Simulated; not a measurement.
## Run report: Gd₂TeO₂, single-point calculation

Gd₂TeO₂ (I4/mmm, 5 atoms in the cell), computed with DFT PBE, scalar-relativistic, plane waves, PAW, spin-polarised.

It belongs to a series of runs on one base structure; here: the same without U. Figures and captions count atoms from 1; the log counts them from 0 in places.

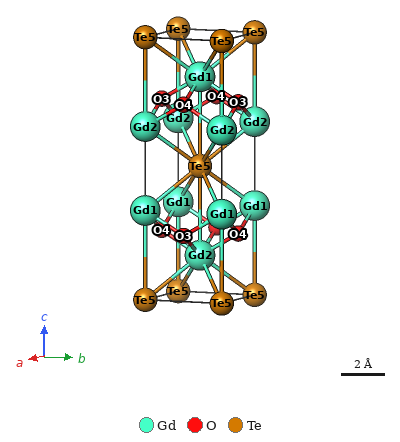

The input geometry (ball-and-stick view of the cell 2 times as large as that of the calculation, set on its symmetry axes, seen slightly off an axis; atoms are numbered from 1 in the order of the input). An atom can appear more than once, as a periodic image.

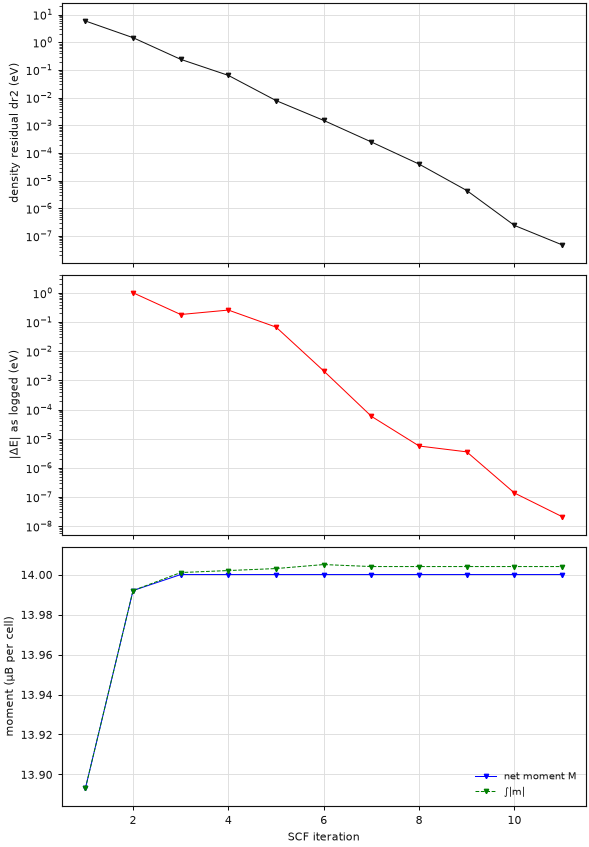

Convergence of the self-consistent field: density residual dr2, size of the energy change and magnetic moment against the SCF iteration. The residual falls at every step. The net moment goes from 13.9 to 14.0 μB per cell.

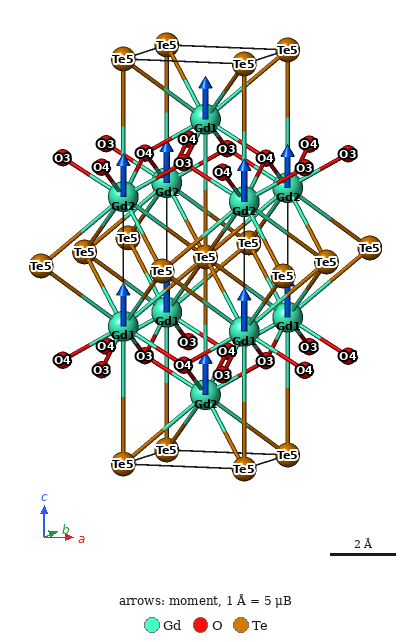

Magnetic moments of the sites as blue arrows (ball-and-stick view of the cell 2 times as large as that of the calculation, set on its symmetry axes, seen slightly off an axis; bonded neighbours outside the cell are drawn too; atoms are numbered from 1 in the order of the input); small moments hardly show. The run is collinear, so the axis drawn is arbitrary. Site moments: Gd1, Gd2 (6.77 μB). They are counted near the atoms and needn't add up to the moment of the cell.

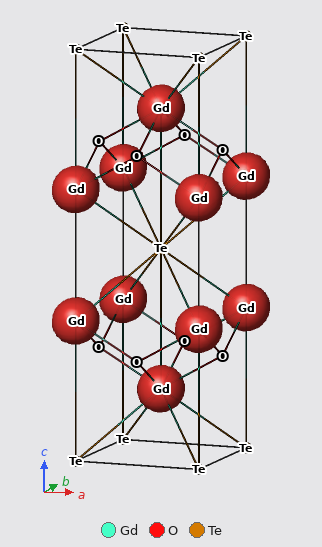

Isosurfaces of the spin density at +1 (red) and −1 e/Å³ (blue), seen slightly off an axis. Sticks mark near contacts. The outline is the cell set on symmetry axes. The cell of the calculation (5 atoms) carries 14.0 μB net. Only one sign reaches the isovalue. The fields are those of the smooth PAW valence density.

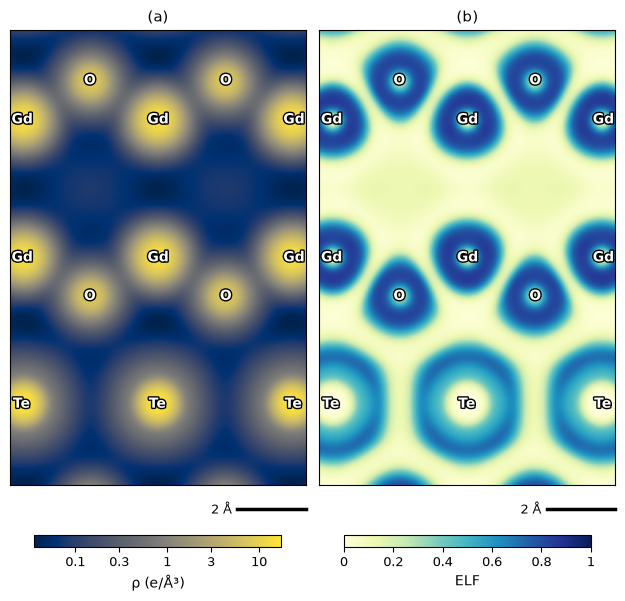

(a) valence charge density (pseudo); (b) electron localisation function on the (010) plane of the conventional cell. Atoms in the plane: Gd, O and Te. Gd–O (2.28 Å): ρ is about 0.52 e/Å³ halfway; the ELF peaks at about 0.85 in the valence shell of O, 0.6 Å from its nucleus, and drops to about 0.15 between the two atoms. Away from the nuclei the density in this plane falls to 0.04 e/Å³ at its lowest. The strong features right at Gd lie inside the PAW spheres (semicore, d or f shells) and say nothing about bonding.

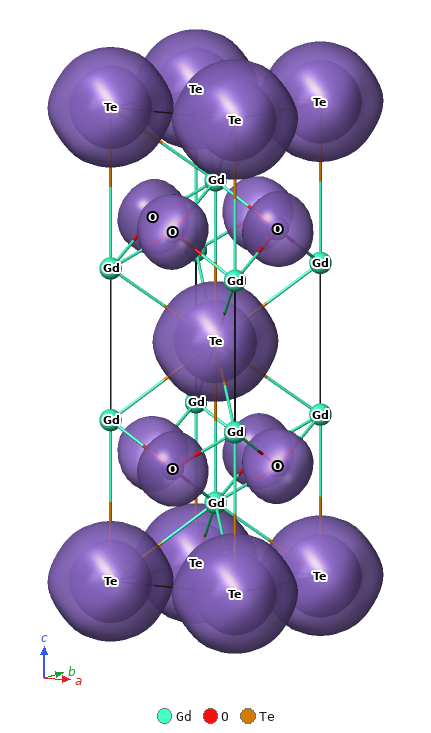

Isosurface of the electron localisation function at 0.6 (purple), seen at an oblique angle. Only the valence region is drawn (cores and ρ < 0.01 e/Å³ removed). Sticks mark near contacts. The outline is the cell set on symmetry axes. Values along the shortest contacts: Gd–O (2.28 Å): the ELF peaks at about 0.85 in the valence shell of O, 0.6 Å from its nucleus, and drops to about 0.15 between the two atoms. Gd–Te (3.45 Å): the ELF peaks at about 0.75 in the valence shell of Te, 1.3 Å from its nucleus, and drops to about 0.10 between the two atoms, which marks ionic bonding with no shared pair.

The input and output of the run follow.

Input
```yaml
crystal:
  lattice:
    - [-1.9789259746, 1.9789259746, 6.2791293685]
    - [1.9789259746, -1.9789259746, 6.2791293685]
    - [1.9789259746, 1.9789259746, -6.2791293685]
  atoms:
    - { symbol: Gd, position: [0.3400269987, 0.3400269987, 0.0], spin: 7.0 }
    - { symbol: Gd, position: [0.6599730013, 0.6599730013, 0.0], spin: 7.0 }
    - { symbol: O, position: [0.75, 0.25, 0.5] }
    - { symbol: O, position: [0.25, 0.75, 0.5] }
    - { symbol: Te, position: [0.0, 0.0, 0.0] }
basis:
  ecutwfc: 420
  ecutrho_ratio: 4
kpoints:
  mp_grid: { grid: [4, 4, 4] }
hamiltonian:
  xc: pbe
scf:
  occupations: { method: gaussian, width: 0.05 }
output:
  forces: true
  stress: true
  eigenvalues: true
  populations: true
  hubbard: { sites: [{ species: Gd, l: f }] }
  write_density: true
  write_potential: true
  elf: true
  volumetric_format: npy
magnetization:
  spin_polarized: true
```

Launch command:
```bash
dft run input.yaml --threads 8 --pin off --max-ram 12288MiB --backend cpu --events-out ev --progress --plain --runs-dir out
```

Log
```
basis.fft_grid_basis auto: the FFT boxes are laid along the combinations [[1, -1, 0], [0, 1, 0], [1, 0, 1]] of the cell's own vectors, 5.597, 6.875 and 3.958 Å long. The dense box has 40×48×27 points. Along the cell's own vectors, as sized, it would have 48×48×48, 2.13 times as many. Of the 16 symmetry operations that the crystal satisfies within crystal.symmetry.tolerance (time reversal apart; of a slab, those that keep its plane) the dense box along the cell's own vectors carries 16, and the one as laid loses 14 of those. basis.fft_grid_basis: typed keeps the cell's own vectors: state it where this run's energies or levels are differenced outside the engine with another run's, or held beside a run that keeps those vectors. Those combinations have planes normal to reciprocal vector 3, as the cell's own vectors have. Each planar average written beside output.write_density, output.write_potential has a row for each plane of the box: 27. The volumetric files lie along those combinations, not along the cell's own vectors: a cube or XSF file states them, and fields.json those of NumPy files.
Gd: projections on atomic orbitals take those of the free atom [Kr 4d10] 4f7 5s2 5p6 5d1 6s2, of charge +0.00 (hamiltonian.pseudopotentials.projection_atoms); the dataset's partial waves leave at most 2.5e-4 of an orbital's norm unspanned inside its sphere
Engine: dft, aarch64-unknown-linux-gnu
Pseudopotentials: kind: paw
Pseudopotential: Gd, paw, valence charge 18, recommended cutoff 420 eV (normal), Gd.paw
Pseudopotential: O, paw, valence charge 6, recommended cutoff 420 eV (normal), O.paw
Pseudopotential: Te, paw, valence charge 16, recommended cutoff 420 eV (normal), Te.paw
Functional definition: PBE
  parameter kappa = 0.804
  parameter beta = 0.06672455060314922
  exchange = pbe_x(kappa = kappa, mu = beta*pi^2/3)
  correlation = pbe_c(beta = beta)
Crystal: 5 atoms, lattice volume = 98.360 Å³
Basis set: ecut = 420 eV, 1945 PW (Γ), FFT grids on a1−a2, a2, a1+a3, exchange–correlation on 80×96×54 points (8 copies of the dense FFT grid, shifted against one another)
Bands: 47, of which v1, the nominal top of the filled ones, is band 32 counted from 1 (31 counted from 0)
Symmetry: 16 space group operations
Space group: I4/mmm (ITA 139), of the structure as read, at distance tolerance 4.6e-5 Å
Magnetic group: BNS 139.531 (UNI 1191), of the structure as read, at distance tolerance 4.6e-5 Å
k-points: 13 of 64
Non-local potential: Gd, projectors of the file, l = 0: 3, l = 1: 2, l = 2: 2, l = 3: 3
Non-local potential: O, projectors of the file, l = 0: 2, l = 1: 2, l = 2: 1
Non-local potential: Te, projectors of the file, l = 0: 2, l = 1: 2, l = 2: 2, l = 3: 2
PAW form: soft (Blöchl's): semilocal exchange-correlation on the pseudo side does not see the compensation charge
PAW one-centre angular grid: Gd, 590 points (default); XC on 64 Gauss nodes
PAW one-centre angular grid: O, 110 points (default); XC on 64 Gauss nodes
PAW one-centre angular grid: Te, 590 points (default); XC on 64 Gauss nodes
Initial density: superposition of atomic densities (chi_scale 0.1, normalization cell, long waves kept (reshape's long-wave potential 0.17 eV rms))
Starting moments: Σ|m| = 14 μB on 2 of 5 sites
Initial wavefunctions: pseudopotential atomic-orbital guess
Functional: x = pbe(κ = 0.804, μ = 0.2195149727645171), c = pbe(β = 0.06672455060314922)
SCF iter   1: F=—  HF=-26789.754308 eV  |F-HF|=—  |Δ(HF+E_count)|=         —  Δρ=4.52e-2 (↑4.52e-2 ↓3.49e-2)  dr2=5.86e0  dr2_m=2.78e-1  M=13.893 μB ∫|m|=13.893 μB  β_m=0.30  ethr=3.10e-3  ⟨swp⟩=5.5  Hψ=4199  notcnv=0  defer=1
Mixer restart at iter 1: flushing history
preconditioner: auto → Kerker (q_TF=auto, 2.540 Å⁻¹)  [metal: Δε(μ)=0.030 eV  Ē_g=11.733 eV  σ=0.050 eV  W_gap=0.33  n_scr=32 (ndim 8)  ℏωp=26.5 eV  f_vac=0.000  D(μ)=4.71/eV (n_scr^D=32)]
spin=Collinear: Kerker preconditioning applied to the charge; magnetization (m = ρ↑ − ρ↓) channel mixes plain (no charge-response kernel on spin).
SCF iter   2: F=—  HF=-26788.735815 eV  |F-HF|=—  |Δ(HF+E_count)|=    1.02e0  Δρ=2.48e-2 (↑2.48e-2 ↓2.04e-2)  dr2=1.46e0  dr2_m=1.89e-1  M=13.992 μB ∫|m|=13.992 μB  β_m=0.43  ethr=3.10e-3  ⟨swp⟩=3.1  Hψ=2337  notcnv=0  defer=123
preconditioner: auto → Resta (q_TF=auto, 2.540 Å⁻¹)  ε∞=6.0  [insulator: Δε(μ)=0.121 eV  Ē_g=11.827 eV  σ=0.050 eV  W_gap=0.91  n_scr=32 (ndim 8)  ℏωp=26.5 eV  f_vac=0.000  D(μ)=0.58/eV (n_scr^D=2)  ε∞_Penn≈6.0]
spin=Collinear: Resta preconditioning applied to the charge; magnetization (m = ρ↑ − ρ↓) channel mixes plain (no charge-response kernel on spin).
SCF iter   3: F=—  HF=-26788.553279 eV  |F-HF|=—  |Δ(HF+E_count)|=   1.83e-1  Δρ=1.29e-2 (↑1.11e-2 ↓1.29e-2)  dr2=2.41e-1  dr2_m=7.64e-2  M=14.000 μB ∫|m|=14.001 μB  β_m=0.64  ethr=2.29e-3  ⟨swp⟩=3.1  Hψ=1902  notcnv=0  defer=124
SCF iter   4: F=—  HF=-26788.813373 eV  |F-HF|=—  |Δ(HF+E_count)|=   2.60e-1  Δρ=6.35e-3 (↑1.99e-3 ↓6.35e-3)  dr2=6.34e-2  dr2_m=7.26e-3  M=14.000 μB ∫|m|=14.002 μB  β_m=0.82  ethr=3.76e-4  ⟨swp⟩=3.0  Hψ=2582  notcnv=0  defer=124
SCF iter   5: F=—  HF=-26788.880976 eV  |F-HF|=—  |Δ(HF+E_count)|=   6.76e-2  Δρ=1.99e-3 (↑1.06e-3 ↓1.99e-3)  dr2=7.82e-3  dr2_m=9.11e-4  M=14.000 μB ∫|m|=14.003 μB  β_m=0.82  ethr=9.91e-5  ⟨swp⟩=3.0  Hψ=2629  notcnv=0  defer=124
SCF iter   6: F=—  HF=-26788.878858 eV  |F-HF|=—  |Δ(HF+E_count)|=   2.12e-3  Δρ=7.04e-4 (↑7.04e-4 ↓4.15e-4)  dr2=1.50e-3  dr2_m=3.71e-5  M=14.000 μB ∫|m|=14.005 μB  β_m=0.79  ethr=1.22e-5  ⟨swp⟩=2.2  Hψ=2366  notcnv=0  defer=123
SCF iter   7: F=—  HF=-26788.878799 eV  |F-HF|=—  |Δ(HF+E_count)|=   5.89e-5  Δρ=2.86e-4 (↑2.64e-4 ↓2.86e-4)  dr2=2.50e-4  dr2_m=6.37e-6  M=14.000 μB ∫|m|=14.004 μB  β_m=0.81  ethr=2.34e-6  ⟨swp⟩=2.0  Hψ=2233  notcnv=0  defer=123
SCF iter   8: F=—  HF=-26788.878805 eV  |F-HF|=—  |Δ(HF+E_count)|=   5.65e-6  Δρ=7.88e-5 (↑7.88e-5 ↓7.31e-5)  dr2=3.97e-5  dr2_m=7.19e-7  M=14.000 μB ∫|m|=14.004 μB  β_m=0.91  ethr=3.91e-7  ⟨swp⟩=2.0  Hψ=2002  notcnv=0  defer=123
SCF iter   9: F=—  HF=-26788.878809 eV  |F-HF|=—  |Δ(HF+E_count)|=   3.56e-6  Δρ=2.23e-5 (↑2.23e-5 ↓2.10e-5)  dr2=4.43e-6  dr2_m=3.91e-8  M=14.000 μB ∫|m|=14.004 μB  β_m=0.95  ethr=6.20e-8  ⟨swp⟩=2.2  Hψ=1540  notcnv=0  defer=123
SCF iter  10: F=—  HF=-26788.878809 eV  |F-HF|=—  |Δ(HF+E_count)|=   1.38e-7  Δρ=7.37e-6 (↑7.37e-6 ↓7.20e-6)  dr2=2.43e-7  dr2_m=1.49e-9  M=14.000 μB ∫|m|=14.004 μB  β_m=0.93  ethr=6.92e-9  ⟨swp⟩=2.1  Hψ=1737  notcnv=0  defer=123
SCF iter  11: F=-26788.878809 eV  HF=-26788.878809 eV  |F-HF|=6.78e-8  |Δ(HF+E_count)|=   2.13e-8  Δρ=4.70e-6 (↑4.70e-6 ↓3.31e-6)  dr2=4.83e-8  dr2_m=1.06e-9  M=14.000 μB ∫|m|=14.004 μB  ethr=1.56e-10  ⟨swp⟩=14.9  Hψ=9652  notcnv=0
SCF 1 converged in 11 iterations: F = -26788.878809 eV  dr2 = 4.83e-8
  greatest PAW one-centre occupation: 0.999 electrons in one spin orbital (limit 2), on the Gd atom at site 1 (counted from 0), in its partial waves of l = 0
SCF converged after 11 iterations
Magnetization: 14.0000 μB (39.0000 up, 25.0000 down)
Absolute magnetization: 14.0043 μB (∫|ρ↑−ρ↓|, with the PAW one-centre terms)
Spin contamination: 0.0155 ħ² per cell (⟨S²⟩ above its minimum at these occupations)
Per-site moments (μB) at R_I (Å): [(6.774547851609639, 0.9401348708954401), (6.774547851609639, 0.9401348708954399), (0.012994715840355497, 0.9401348708954399), (0.012994715840355503, 0.9401348708954399), (0.00797915390131867, 1.42107932758863)]
Free energy (F): -26788.878809 eV
Harris-Foulkes:  -26788.878809 eV  (|F-HF|=6.78e-8)
Internal energy: -26788.878809 eV  (E = F + TS)
E sigma→0 (E₀):  -26788.878809 eV
Fermi energy:    12.792546 eV
--- Per-component energies (eV) ---
  E_band       = -197.357247
  E_kinetic    = 1340.729235
  E_local      = -5908.580187  (includes V_loc(G=0)·N_el)
  E_nonlocal   = 365.236518
  E_hartree    = 2734.767797
  E_xc         = -742.346780
  E_vxc        = -803.583216  (∫ρ·V_xc dr)
  E_paw        = -17878.481512  (= ΣΔE_a)
  E_vpaw       = -660.700003  (= ΣTr[D̂ρ^β])
  E_aug_tail   = 0.004720  (compensation charges beyond the density's cutoff)
  E_ewald      = -6700.208599
  E_smearing   = -0.000000  (= −TS)
  E_closure    = -0.000000  (closes the sum)
  Σ components = -26788.878809   (vs F -26788.878809, Δ=0.00e0)
--- Forces (eV/Å), atoms counted from 1 ---
  atom   1  Gd    -0.00000000    -0.00000000    -0.07048675
  atom   2  Gd     0.00000000    -0.00000000     0.07048675
  atom   3  O     -0.00000000     0.00000000     0.00000000
  atom   4  O      0.00000000     0.00000000     0.00000000
  atom   5  Te     0.00000000     0.00000000     0.00000000
  max |Σ_I F_I| component: 4.61e-19 eV/Å
--- Stress (GPa, compression-positive) ---
        1.499070       0.000000       0.000000
        0.000000       1.499070       0.000000
        0.000000       0.000000       1.402956
  P = ⅓ Tr σ = 1.4670 GPa (14.670 kbar)
--- Band table (eV; the first three rows and the last of 26) ---
  k-point 0 ↑: bands = ["-32.2003", "-32.1391", "-23.4700", "-23.4692", "-23.4638", "-23.4638", "-23.4570", "-10.4493", "-9.6939", "-9.6939", "-9.5340", "-9.4582", "-9.4582", "-5.6153", "-5.2477", "1.5890", "6.6748", "7.4714", "7.4714", "7.6890", "8.0175", "8.0175", "8.3317", "8.3492", "8.3657", "8.3713", "8.3713", "8.4166", "8.4166", "8.4349", "8.4556", "8.4883", "8.4883", "8.5065", "9.8177", "9.8177", "11.2581", "11.9492", "11.9492", "14.1121", "15.4726", "15.8905", "16.2807", "16.5465", "16.6830", "17.1992", "17.9848"]
  k-point 1 ↑: bands = ["-32.1765", "-32.1446", "-23.4712", "-23.4656", "-23.4643", "-23.4642", "-23.4557", "-10.5069", "-10.1947", "-9.7622", "-9.6511", "-9.5231", "-9.4899", "-4.9981", "-4.8421", "1.9895", "7.1740", "7.6680", "7.6738", "7.6932", "7.7771", "8.1365", "8.3332", "8.3499", "8.3643", "8.3662", "8.3767", "8.3943", "8.4099", "8.4288", "8.4483", "8.6993", "8.7220", "8.9552", "9.0372", "9.9247", "9.9859", "10.6358", "10.8670", "14.3128", "15.9253", "16.3926", "16.4585", "16.7151", "16.8331", "17.9548", "18.4198"]
  k-point 2 ↑: bands = ["-32.1527", "-32.1502", "-23.4724", "-23.4649", "-23.4649", "-23.4619", "-23.4544", "-10.6004", "-10.5927", "-9.7596", "-9.6971", "-9.5875", "-9.5763", "-4.5021", "-4.4966", "2.5044", "6.9270", "7.0526", "7.9406", "7.9414", "7.9940", "8.0002", "8.3097", "8.3474", "8.3624", "8.3770", "8.3809", "8.3898", "8.4167", "8.4245", "8.4406", "8.6404", "8.9544", "9.0963", "9.7495", "9.8347", "9.8381", "9.9044", "11.0236", "13.4147", "14.8741", "14.9612", "15.5989", "16.6348", "17.6415", "18.2540", "18.3341"]
  k-point 12 ↓: bands = ["-29.1728", "-29.0954", "-23.4689", "-23.4688", "-23.4625", "-23.4625", "-23.4560", "-8.7907", "-7.5623", "-7.5623", "-7.4385", "-7.2335", "-7.2335", "-5.5813", "-4.5106", "1.5711", "7.5838", "7.7974", "7.7974", "7.9836", "9.4630", "9.4630", "9.6482", "11.7330", "11.7330", "13.4070", "13.4403", "13.4801", "13.5666", "13.6127", "13.6127", "13.6146", "13.6146", "13.6376", "13.7165", "13.7525", "13.7525", "13.8815", "13.8815", "14.4345", "15.7604", "16.4365", "17.8451", "17.9863", "18.2099", "18.6667", "18.6667"]
--- Löwdin populations: 5 sites ---
  site symbol       q [e]    m [muB]
     0     Gd     17.1935     6.9646
     1     Gd     17.1935     6.9646
     2      O      6.5635     0.0281
     3      O      6.5635     0.0281
     4     Te     16.3790     0.0116
  spilling = 0.001670 (of n_electrons = 64.000000)
--- Occupation matrices: 2 shells (Löwdin-built; ε = 2.00e-2, provisional) ---
  Gd0 f_4F: site group C4v (4mm)
  Gd0 f_4F up     Tr n = 6.9936  λ = 0.998 0.999 0.999 0.999 1.000 1.000 1.000  [7× z3 0.14 E(0.57)]
  Gd0 f_4F dn     Tr n = 0.1461  λ = 0.012 0.012 0.017 0.022 0.022 0.028 0.032  [7× z3 0.14 E(0.57)]
  Gd1 f_4F: site group C4v (4mm)
  Gd1 f_4F up     Tr n = 6.9936  λ = 0.998 0.999 0.999 0.999 1.000 1.000 1.000  [7× z3 0.14 E(0.57)]
  Gd1 f_4F dn     Tr n = 0.1461  λ = 0.012 0.012 0.017 0.022 0.022 0.028 0.032  [7× z3 0.14 E(0.57)]
  Tr n, λ and their labels are of the run-group-symmetrised matrices; stabiliser: 16 of 32 elements of G0×{1,Θ} (closed), max defect 2.7e-15 at τ = 4.2e-3
```

File populations.tsv
```
# site	symbol	l	j	q_up	q_dn
# orbitals = lowdin
# n_electrons = 64.000000
# spilling = 0.001670
# projection_atom_Gd: [Kr 4d10] 4f7 5s2 5p6 5d1 6s2
0	Gd	0_5S	-	0.984663	0.986296
0	Gd	0_6S	-	0.203447	0.190184
0	Gd	1_5P	-	2.986905	2.981773
0	Gd	2_5D	-	0.910384	0.810156
0	Gd	3_4F	-	6.993646	0.146080
1	Gd	0_5S	-	0.984663	0.986296
1	Gd	0_6S	-	0.203447	0.190184
1	Gd	1_5P	-	2.986905	2.981773
1	Gd	2_5D	-	0.910384	0.810156
1	Gd	3_4F	-	6.993646	0.146080
2	O	0_2S	-	0.840772	0.840588
2	O	1_2P	-	2.455057	2.427094
3	O	0_2S	-	0.840772	0.840588
3	O	1_2P	-	2.455057	2.427094
4	Te	0_5S	-	0.862569	0.861388
4	Te	1_5P	-	2.334177	2.323846
4	Te	2_4D	-	4.998545	4.998495
```

Key numbers

```tsv
quantity	value
outcome	converged
space group (tolerance 0.01 Å)	I4/mmm (139)
electrons treated	64
free energy	−26788.8788 eV
Fermi energy	12.793 eV
gap on the k-point mesh	1.21 eV
net moment of the cell	14.00 μB
integrated absolute moment	14.00 μB
pressure	1.47 GPa
largest force (length of the vector)	0.070 eV/Å
hardware	8 threads of Arm Neoverse V2, 24 GiB of memory available, shared host
wall time	2.9 s (CPU time 17 s)
peak memory	0.59 GiB
```

Remarks

Semilocal DFT without U tends to delocalise the f electrons of such compounds and to underestimate the gap.
